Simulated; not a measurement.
# Structure of HfTe₂

HfTe₂, orthorhombic, space group Aea2 (No. 41); a = 7.092 Å, b = 7.028 Å and c = 7.028 Å. Cell and atoms were relaxed with PBEsol.

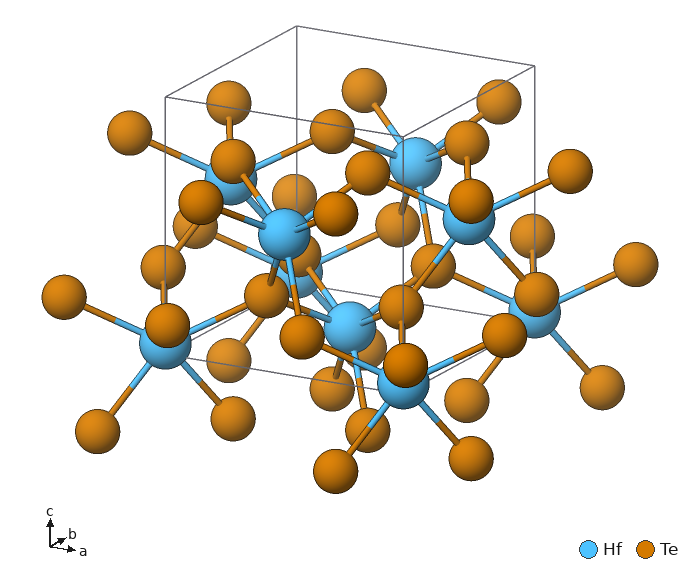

Thin lines mark the conventional cell. Atoms beyond the cell are drawn where they complete the neighbours of those inside.

Each Hf has six Te neighbours, 2.82–2.93 Å away. Each Te is bound to three Hf. Taken together, the bonds run through the whole crystal in three dimensions.

With 4 formula units in a cell of 350.3 Å³ the density is 8.22 g/cm³. The structure was constructed for the calculation and doesn't come from an experiment.

The run (cell relaxation, PBEsol, HfTe2, 6 atoms, k-mesh 8×8×6, cutoff 420 eV) took 5.6 min on 4 threads of Arm Neoverse V1, shared host.
